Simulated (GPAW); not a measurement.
## IrCl3 monolayer: dipole along the normal against field, fitted and tested on a withheld row

System: IrCl3 monolayer, 6 Cl and 2 Ir in the cell. Cell as run: a = 6.125, b = 6.125, c = 16.591 Å, angles 90.0, 90.0, 120.0°, 8 atoms. From the study “Screening of a field by IrCl3 monolayer”.

Method: GPAW, PAW setups; layer in a repeated cell with vacuum, relaxation of atoms and in-plane cell; induced dipole against applied field (GPAW 26.7.0). Settings shared by all rows: cutoff 400 eV. The levels nearest the Fermi level on the mesh lie 1.99 eV apart, so the slab is gapped there: the smearing puts the Fermi level inside the gap, and from either face the ionisation energy is the work function plus 0.98 eV. Both are Kohn-Sham levels on the mesh, and semilocal gaps are too small, so the affinity tends to come out too large and the ionisation energy too small. The layer's cell and atoms come from the relaxation; spin-orbit coupling and temperature are left out.

The table, with one value held back:

```
field (V/Å)  dipole along the normal (e·Å)
       -0.2                        -0.1442
       -0.1                        -0.0721
      -0.05                        -0.0360
          0                         0.0013
       0.05                         0.0360
        0.1                         0.0721
        0.2                              ?
        0.3                         0.2164
```

Choose a law, fit it, and give the withheld dipole along the normal (field = 0.2 V/Å).

**Law.** In a weak field the induced dipole is proportional to the field, so the points should lie on a straight line whose intercept is the permanent dipole. In symbols, p = c0 + c1 F, with dipole along the normal in e·Å.

**Fit.** Least squares on 7 rows: the means are 0.0142857 for F and 0.0105 for the value; the sums about the means are Sxx = 0.153571 and Sxy = 0.11073. So c1 = Sxy/Sxx = 0.721033 and c0 = 0.0105 − c1 × 0.0142857 = 1.9953e-4.

```
field (V/Å)  computed       fit  computed − fit
       -0.2   -0.1442  -0.14401        -0.00019
       -0.1   -0.0721  -0.07190        -0.00020
      -0.05   -0.0360  -0.03585        -0.00015
          0    0.0013   0.00020         0.00110
       0.05    0.0360   0.03625        -0.00025
        0.1    0.0721   0.07230        -0.00020
        0.3    0.2164   0.21651        -0.00011
```

The slope, 0.721 e Å²/V, is the response of the cell; times 14.40 eV Å it is a polarisability volume α of 10.4 Å³. Over the cell's area of 32.49 Å², 4πα/A = 4.02 Å, which in a slab model is d (1 − 1/ε).

**Prediction.** At field = 0.2 V/Å the law predicts 0.14441 e·Å. The computed value is 0.1442 e·Å, 0.00021 below the prediction (0.1 % of it). The row lies between fitted rows, so this is an interpolation. The miss is smaller than the rms residual of the fit, 0.00045.

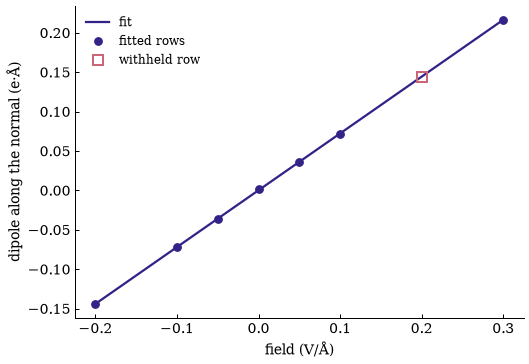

The rows, the fitted law and the withheld row.

Wall times in the study that this comes from, which may hold more runs than are used here (GPAW, whole script, PBE, IrCl3, 8 atoms, k-mesh 6×6, cutoff 400 eV): 8 runs, 82 s to 4.1 min each, on 1 thread of Intel Xeon at 2.60GHz (Ice Lake), shared host.

[Logs are printed without paths, hosts, clocks, repeated set-up lines and the standing remarks that a program may print on its own settings, such as how far it seeks lower states.]

[Hosts, paths, dates, database ids (printed as entryN), source tags and the programs' standing remarks are cut or masked in the printed files.]
